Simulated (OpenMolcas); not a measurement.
Single-point calculation of ZrCl4

System: ZrCl4.
Method: RI-MP2/def2-SVP, RHF (OpenMolcas 26.06).

The geometry comes from this level: GFN2-xTB.

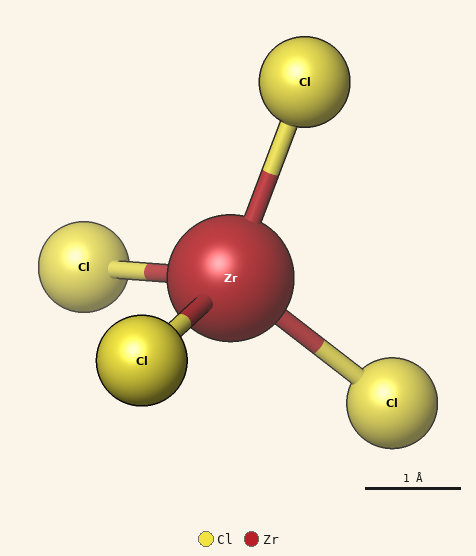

*The structure as given in the input (ball-and-stick view, seen at a tilt). Sticks mark near contacts.*

Bond lengths as drawn: Cl–Zr 2.25 Å.

### Input
```
* Cl4Zr RI-MP2
>>> EXPORT MOLCAS_PRINT=2
&GATEWAY
BasLib
$CurrDir
Coord
5
bohr
Cl    -0.20380696    -0.42377108     4.22773308
Zr     0.00103935     0.00009449    -0.00060471
Cl     2.83995601    -2.75556084    -1.56826481
Cl    -3.82421986    -0.79003780    -1.68682623
Cl     1.18701257     3.96929414    -0.97203732
Basis
def2-SVP
Group
NoSym
RICD
&SEWARD
&SCF
PrOrbitals
0
&MBPT2
Frozen
20
```

Run on 1 thread of Arm Neoverse V1, 24 GiB of memory available, shared host.

Launch command:
```bash
export MOLCAS_MEM=1860
pymolcas job.input > job.log
```

### Log
```
--- Start Module: gateway ---

                                              &GATEWAY

                       available to each process: 1.9 GB of memory, 1 thread

 Basis Set     1 Label: CL.DEF2-SVP
 Basis set is read from library:.
 basistype.tbl is not found

 Basis Set     2 Label: ZR.DEF2-SVP
 Basis set is read from library:.
 basistype.tbl is not found

 Basis Set     3 Label: CL.DEF2-SVP
 Basis set is read from library:.
 basistype.tbl is not found

++    Symmetry information:
      ---------------------

                    Character Table for C1

                             E
                    a        1  x, y, xy, Rz, z, xz, Ry, yz, Rx, I
--

++    Basis set information:
      ----------------------

      Basis set label: CL.DEF2-SVP.........

      Electronic valence basis set:
      ------------------
      Associated Effective Charge  17.000000 au
      Associated Actual Charge     17.000000 au
      Nuclear Model: Point charge

      Shell  nPrim  nBasis  Cartesian Spherical Contaminant
         s      10       4        X
         p       7       3        X
         d       1       1                 X

      Basis set label: ZR.DEF2-SVP....ECP.....

      Electronic valence basis set:
      ------------------
      Associated Effective Charge  12.000000 au
      Associated Actual Charge     40.000000 au
      Nuclear Model: Point charge

      Shell  nPrim  nBasis  Cartesian Spherical Contaminant
         s       7       5        X
         p       6       3        X
         d       5       2                 X
         f       1       1                 X

      Pseudo Potential specification:
      =======================================

      Number of Core Electrons:  28

      Potential  nTerms
           H       2
         s-H       4
         p-H       4
         d-H       4

      Effective Core Potential specification:
      =======================================

      Basis set label: CL.DEF2-SVP.........

      Electronic valence basis set:
      ------------------
      Associated Effective Charge  17.000000 au
      Associated Actual Charge     17.000000 au
      Nuclear Model: Point charge

      Shell  nPrim  nBasis  Cartesian Spherical Contaminant
         s      10       4        X
         p       7       3        X
         d       1       1                 X
--

++    Molecular structure info:
      -------------------------

                    ************************************************
                    **** Cartesian Coordinates / bohr, angstrom ****
                    ************************************************

     Center  Label                x              y              z                     x              y              z
        1      CL1             -0.203807      -0.423771       4.227733             -0.107850      -0.224250       2.237220
        2      ZR2              0.001039       0.000094      -0.000605              0.000550       0.000050      -0.000320
        3      CL3              2.839956      -2.755561      -1.568265              1.502840      -1.458180      -0.829890
        4      CL4             -3.824220      -0.790038      -1.686826             -2.023690      -0.418070      -0.892630
        5      CL5              1.187013       3.969294      -0.972037              0.628140       2.100460      -0.514380

                    ***************************************
                    *    InterNuclear Distances / bohr    *
                    ***************************************

               1 CL1           2 ZR2           3 CL3           4 CL4           5 CL5
    1 CL1      0.000000
    2 ZR2      4.254464        0.000000
    3 CL3      6.949484        4.255660        0.000000
    4 CL4      6.944318        4.254440        6.948998        0.000000
    5 CL5      6.947734        4.254969        6.950639        6.947994        0.000000

                    *******************************************
                    *    InterNuclear Distances / angstrom    *
                    *******************************************

               1 CL1           2 ZR2           3 CL3           4 CL4           5 CL5
    1 CL1      0.000000
    2 ZR2      2.251365        0.000000
    3 CL3      3.677509        2.251998        0.000000
    4 CL4      3.674775        2.251353        3.677252        0.000000
    5 CL5      3.676583        2.251633        3.678120        3.676720        0.000000
--

            Nuclear Potential Energy            441.34090130 au

--- Stop Module: gateway /rc=_RC_ALL_IS_WELL_ ---

--- Start Module: seward ---

                                              &SEWARD

                       available to each process: 1.9 GB of memory, 1 thread

               SEWARD will generate:
                  Multipole Moment integrals up to order  2
                  Kinetic Energy integrals
                  Nuclear Attraction integrals (point charge)
                  One-Electron Hamiltonian integrals modified with ECP contributions
                  Velocity integrals
                  Pseudo Potential integrals
                  Orbital angular momentum around (  0.0002   0.0000  -0.0001 )
                  Velocity quadrupole around (  0.0002   0.0000  -0.0001 )
                  RI decomposed two-electron repulsion integrals stored Cholesky style
                   - acCD auxiliary basis
                   - CD Threshold:   1.00E-04

                   Integrals are discarded if absolute value <: 1.00E-14
                   Integral cutoff threshold is set to       <: 1.00E-16

            Nuclear Potential Energy            441.34090130 au

      Basis set specifications :
      Symmetry species         a
      Basis functions          103

--- Stop Module: seward /rc=_RC_ALL_IS_WELL_ ---
--- Module seward spent 1 second ---

--- Start Module: scf ---

                                                &SCF

                       available to each process: 1.9 GB of memory, 1 thread

++    Input section:
      --------------

      Header of the integral files:

      Cartesian coordinates in angstrom:
      -----------------------------------------------------
      No.  Label        X            Y            Z
      -----------------------------------------------------
       1   CL1       -0.10785000  -0.22425000   2.23722000
       2   ZR2        0.00055000   0.00005000  -0.00032000
       3   CL3        1.50284000  -1.45818000  -0.82989000
       4   CL4       -2.02369000  -0.41807000  -0.89263000
       5   CL5        0.62814000   2.10046000  -0.51438000
      -----------------------------------------------------
      Nuclear repulsion energy =  441.34090130
--

++    Orbital specifications:
      -----------------------

      Symmetry species               1
                                     a
      Frozen orbitals                0
      Occupied orbitals             40
      Secondary orbitals            63
      Deleted orbitals               0
      Total number of orbitals     103
      Number of basis functions    103
--

      Molecular charge                           0.000

++    Optimization specifications:
      ----------------------------

      SCF Algorithm: LK-RI/DF
      LK screening threshold:                     4.50E-02
      Local-Exchange (LK) algorithm.
       - the density matrix is decomposed
      The actual AO density is used
      Number of density matrices in core                 5
      Maximum number of NDDO SCF iterations            400
      Maximum number of HF SCF iterations              400
      Threshold for SCF energy change             1.00E-09
      Threshold for density matrix                1.00E-04
      Threshold for Fock matrix                   1.50E-04
      Threshold for linear dependence             1.00E-09
      Threshold at which DIIS is turned on        1.50E-01
      Maximum depth in the DIIS procedure                5
      Maximum depth in the BFGS Hessian update          30
      Threshold at which QNR/C2DIIS is turned on  7.50E-02
      Threshold for Norm(delta) (QNR/C2DIIS)      1.00E-03
      All orbitals punched on: SCFORB
--

      Input vectors read from INPORB
      Orbital file label: *Guess orbitals

++ Convergence information
                                   SCF        iterations: Energy and convergence statistics

Iter     Tot. SCF        One-elec.       Two-elec.     Energy      Max Dij or  Max Fij      DNorm      TNorm      AccCon     Time
         Energy          Energy          Energy        Change      Delta Norm                                                in Sec.

 The total and one-electron energies are shifted by a value of      1000. a.u.

   1  -878.571327833 -2491.542345322  1171.630116187   0.00E+00    4.91E-01*   7.82E+00*    1.49E+01   2.79E+02   None         0.
   2  -884.182316057 -2499.826336098  1174.303118740  -5.61E+00*   2.63E-01*   2.08E-01*    1.40E+01   2.80E+02   EDIIS        0.
   3  -884.226728693 -2498.403192389  1172.835562394  -4.44E-02*   3.93E-02*   3.01E-02*    1.40E+01   2.79E+02   EDIIS        0.
   4  -884.270539535 -2498.607777833  1172.996336996  -4.38E-02*   1.93E-02*   1.11E-02*    1.40E+01   2.79E+02   c2DIIS       0.
   5  -884.273437833 -2498.609002660  1172.994663525  -2.90E-03*   6.36E-03*   1.65E-03*    1.40E+01   2.79E+02   QNRc2DIIS    0.
   6  -884.273504361 -2498.587294964  1172.972889302  -6.65E-05*   4.09E-03*   1.59E-03*    1.40E+01   2.79E+02   QNRc2DIIS    0.
   7  -884.273528966 -2498.584253729  1172.969823461  -2.46E-05*   8.41E-04    1.66E-04*    1.40E+01   2.79E+02   QNRc2DIIS    0.
   8  -884.273529924 -2498.591158579  1172.976727353  -9.58E-07*   3.66E-04    4.80E-05     1.40E+01   2.79E+02   QNRc2DIIS    0.
   9  -884.273530045 -2498.589954812  1172.975523466  -1.20E-07*   3.47E-05    7.38E-06     1.40E+01   2.79E+02   QNRc2DIIS    0.
  10  -884.273530047 -2498.590942046  1172.976510697  -2.42E-09*   1.27E-05    2.23E-06     1.40E+01   2.79E+02   QNRc2DIIS    0.
  11  -884.273530047 -2498.590824796  1172.976393447  -1.81E-10    8.59E-07    1.32E-07     1.40E+01   2.79E+02   QNRc2DIIS    0.

       Convergence after  11 Iterations
--

 *****************************************************************************************************************************
 *                                             SCF/KS-DFT Program, Final results                                             *
 *                                                       Final Results                                                       *
 *****************************************************************************************************************************

::    Total SCF energy                              -1884.2735300474
      One-electron energy                           -3498.5908247964
      Two-electron energy                            1172.9763934475
      Nuclear repulsion energy                        441.3409013015
      Kinetic energy (interpolated)                  1853.0828528831
      Virial theorem                                    1.0168317769
      Total spin, S(S+1)                                0.0000000000
      Total spin, S                                     0.0000000000
      Max non-diagonal density matrix element           0.0000005524
      Max non-diagonal Fock matrix element              0.0000000482

      No orbitals printed

++    Molecular charges:
      ------------------

      Mulliken charges per centre
      ---------------------------

                CL1     ZR2     CL3     CL4     CL5
      Total   17.2955 10.8175 17.2959 17.2955 17.2957

      N-E     -0.2955  1.1825 -0.2959 -0.2955 -0.2957

      Total electronic charge=   80.000000

      Total            charge=   -0.000000
--

++    Molecular properties:
      ---------------------

      Charge (e):
                      =   -0.0000
      Dipole Moment (debye):
      Origin of the operator (angstrom)=    0.0001    0.0000   -0.0001
                   X=  1.5521E-03               Y=  1.1849E-03               Z= -9.2797E-04           Total=  2.1620E-03
      Quadrupole Moment (debye*angstrom):
      Origin of the operator (angstrom)=    0.0001    0.0000   -0.0001
                  XX= -7.7298E+01              XY=  5.0839E-03              XZ=  8.5079E-03              YY= -7.7305E+01
                  YZ= -2.6742E-03              ZZ= -7.7290E+01
      In traceless form (debye*angstrom)
                  XX= -6.4051E-04              XY=  7.6258E-03              XZ=  1.2762E-02              YY= -1.1204E-02
                  YZ= -4.0114E-03              ZZ=  1.1845E-02
--

--- Stop Module: scf /rc=_RC_ALL_IS_WELL_ ---
--- Module scf spent 3 seconds ---

--- Start Module: mbpt2 ---

                                               &MBPT2

                       available to each process: 1.9 GB of memory, 1 thread

WARNING!
Default frozen orbitals as non valence orbitals is overwritten by user input.
Default values:  20

      Cartesian coordinates in angstrom:
      -----------------------------------------------------
      No.  Label        X            Y            Z
      -----------------------------------------------------
       1   CL1       -0.10785000  -0.22425000   2.23722000
       2   ZR2        0.00055000   0.00005000  -0.00032000
       3   CL3        1.50284000  -1.45818000  -0.82989000
       4   CL4       -2.02369000  -0.41807000  -0.89263000
       5   CL5        0.62814000   2.10046000  -0.51438000
      -----------------------------------------------------
      Nuclear repulsion energy =  441.34090130

      Contents of RUNFILE file:
      -------------------------

      Symmetry species                           1
                                                 a
      Number of basis functions                103
      Frozen occupied orbitals                  20
      Active occupied orbitals                  20
      Active external orbitals                  63
      Deleted external orbitals                  0

      Reference numbers of frozen occupied orbitals according to the original input sequence
      symmetry species 1                        1  2  3  4  5  6  7  8  9 10 11 12 13 14 15 16 17 18 19 20

      Energies of the active occupied orbitals

      symmetry species 1                    -2.658385     -1.641256     -1.641254     -1.641222     -1.109281
                                            -1.090646     -1.090619     -1.090570     -0.550963     -0.546574
                                            -0.546540     -0.546501     -0.530828     -0.530803     -0.505290
                                            -0.505265     -0.505241     -0.478851     -0.478847     -0.478833

      Energies of the active external orbitals

      symmetry species 1                     0.058251      0.058271      0.063095      0.079407      0.079416
                                             0.079488      0.105270      0.105286      0.105291      0.278037
                                             0.300213      0.300283      0.300368      0.360608      0.360671
                                             0.495797      0.495937      0.495966      0.765382      0.765384
                                             0.765427      0.771892      0.817463      0.817476      0.817491
                                             0.864503      0.864508      0.864584      0.889970      1.004739
                                             1.004772      1.004782      1.008662      1.008663      1.026690
                                             1.026703      1.031246      1.031261      1.031270      1.090388
                                             1.090413      1.090440      1.139783      1.139818      1.139910
                                             1.259531      1.259606      1.259655      1.363483      1.383088
                                             1.383228      1.383259      1.395951      1.396104      1.396141
                                             1.423304      1.423483      1.487670      1.547288      1.547399
                                             1.547422      1.901796     33.423475

      ********************************************************************************************************
      *                                               Results                                                *
      ********************************************************************************************************

       SCF energy                           =    -1884.2735300474 a.u.
       Second-order correlation energy      =       -0.7751806059 a.u.
       ( Opposite-Spin contribution         =       -0.5476266832 )

       Total energy                         =    -1885.0487106533 a.u.

       Reference weight ( Cref**2 )         =        0.77666

::    Total MBPT2 energy                            -1885.0487106533

       Zeroth-order energy (E0)             =     -711.2971366000 a.u.

       Shanks-type energy S1(E)             =    -1885.0492232828 a.u.

--- Stop Module: mbpt2 /rc=_RC_ALL_IS_WELL_ ---

.##################.
.# Happy landing! #.
.##################.

    Timing: Wall=5.26 User=4.85 System=0.40
```

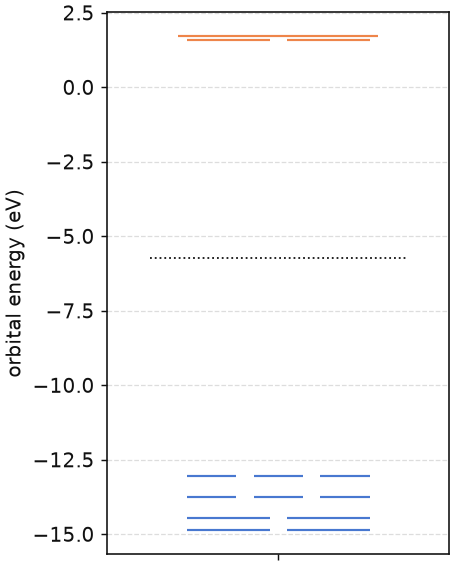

*Orbital energies near the frontier (SCF reference); the dotted line parts filled from empty levels, and levels within 0.02 eV of each other stand side by side.*

Highest filled −13.03 eV, lowest empty 1.59 eV, 14.62 eV apart.

### Results in brief

| quantity | value |
| --- | --- |
| outcome | converged |
| total energy | −1885.048711 hartree |
| SCF energy | −1884.273530 hartree |
| MP2 energy | −1885.048711 hartree |
| correlation energy | −0.775181 hartree |
| basis functions | 103 |
| HOMO of the SCF reference | −13.03 eV |
| LUMO of the SCF reference | 1.59 eV |
| wall time | 5.7 s |
| peak memory | 0.094 GiB |
